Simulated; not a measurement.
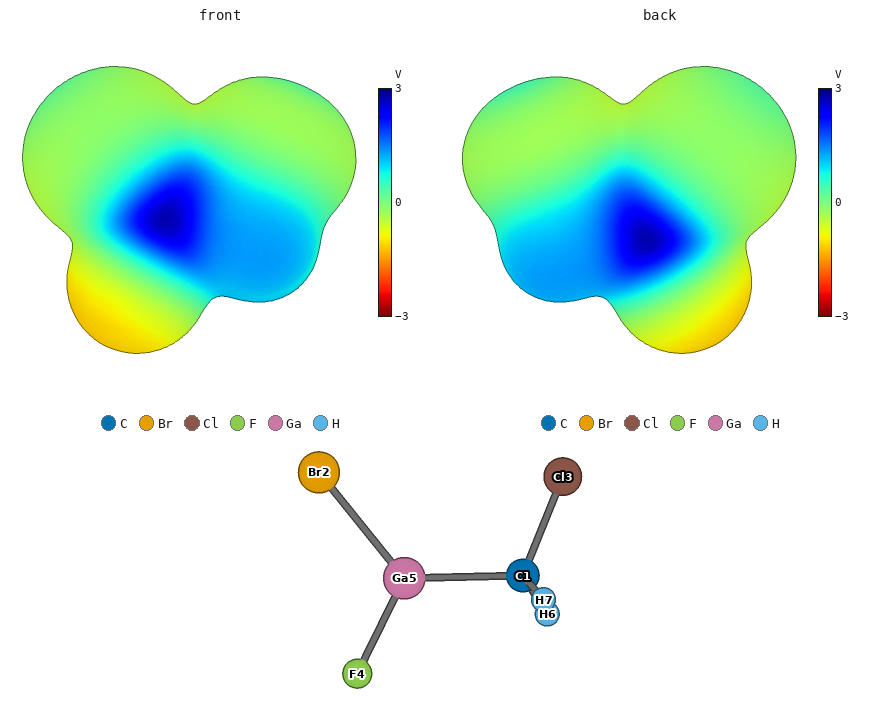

Figure. CH$_{2}$BrClFGa (SMILES [F][Ga]([Br])[CH2]Cl). The electrostatic potential painted on the density surface at 0.001 e/bohr³, seen from the front and from behind; red is negative and blue positive. The bare structure is drawn below in the same view.

Geometry: PBE0-D3(BJ)/pcseg-1.

Computed with isolated molecule in a Gaussian basis; Kohn-Sham density functional theory, functional PBE0.

```xyz
7

C     0.2150   -0.3028   -1.1832
Br    0.8147    3.4484   -0.9069
Cl    1.9032   -0.3612   -1.7497
F    -2.0553    1.7095   -0.1773
Ga   -0.3864    1.5222   -0.7533
H    -0.4289   -0.7246   -1.9623
H     0.1235   -0.9355   -0.2940
```

Q: Describe the electrostatic potential map.

A: The most negative region (about −1.2 V) lies over F4, the most positive (about +2.7 V) over Ga5. Br2 shows a σ-hole: about +0.2 V at the tip opposite its bond, against about −0.2 V on its flanks. Cl3 shows a σ-hole: about +0.4 V at the tip opposite its bond, against about −0.2 V on its flanks.

Q: What dipole moment does the calculation give?

A: Its dipole moment is 1.84 D.

The run behind this (7 atoms in its input) took 8.4 s on 2 threads of Intel Xeon 6975P-C (Granite Rapids). Command: `dft run input.yaml --threads 2 --pin off --max-ram 4350MiB --events-out events.jsonl --progress --plain --runs-dir runs`. The host was shared, so the time is rough. The program was a development build.
